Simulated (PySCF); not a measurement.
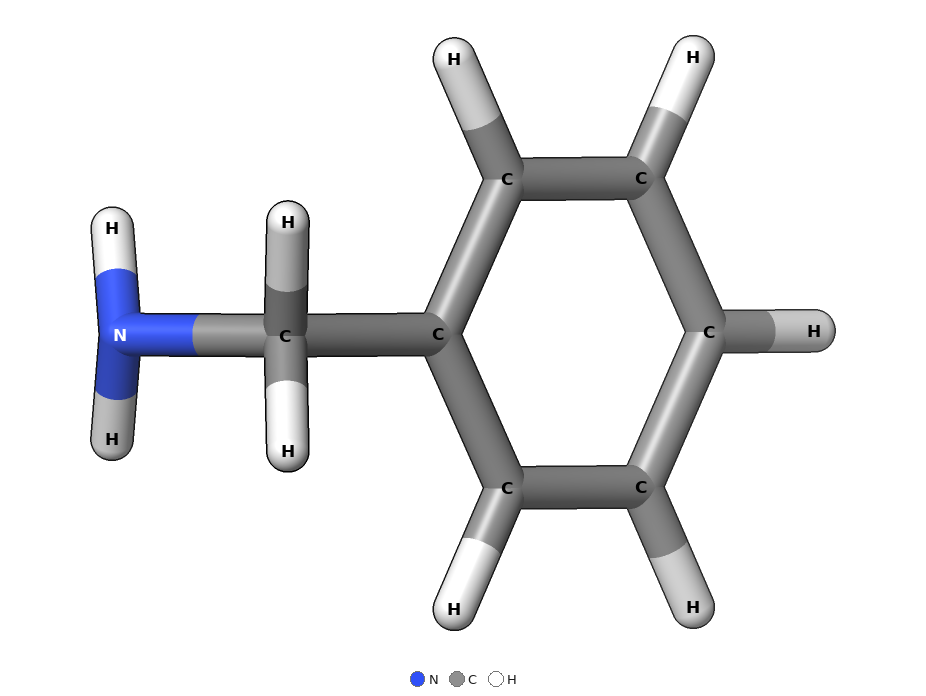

The geometry was computed by an optimisation with GFN2-xTB. No frequency run is at hand to confirm it as a minimum. Level of theory: PBE0/pcSseg-1, gas phase (PySCF 2.14.0).

Give the LUMO energy (Kohn–Sham orbital) at this level.

−0.25 eV.

Give the HOMO energy (Kohn–Sham orbital) at this level.

−6.63 eV.

Estimate the dipole moment.

1.23 D.

Run time: the PBE0/pcSseg-1 NMR shielding run behind this (17 atoms in its input) needed 35 s of wall time on one thread (processor not recorded).
